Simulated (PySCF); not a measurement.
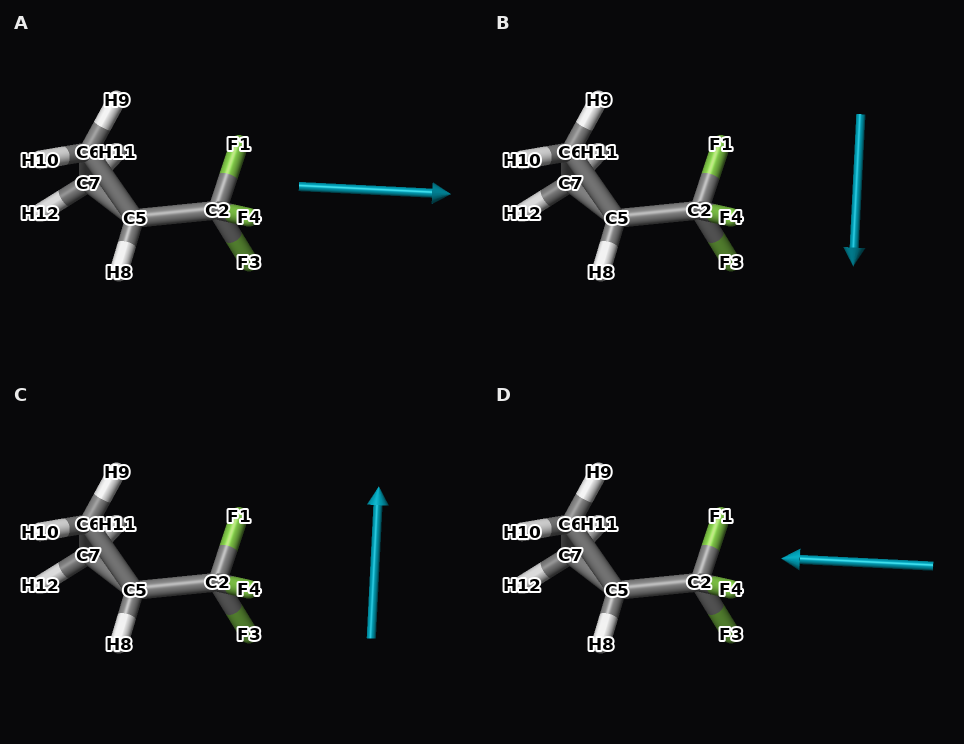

The same molecule four times, each with an arrow. Computed geometry: GFN2-xTB optimisation. No frequency run is at hand to confirm it as a minimum. Properties computed with CAM-B3LYP/def2-SVPD, gas phase (PySCF 2.14.0).

Question: Which arrow points along the dipole moment, from the negative to the positive end?

Answer: D. The dipole moment is 2.79 D; it points from the side of F3, F4 to the side of H10, H12 (the outermost atoms at the two ends).

The TDDFT CAM-B3LYP/def2-SVPD run behind this (12 atoms in its input) took 33 s (wall time) on one thread (processor not recorded).
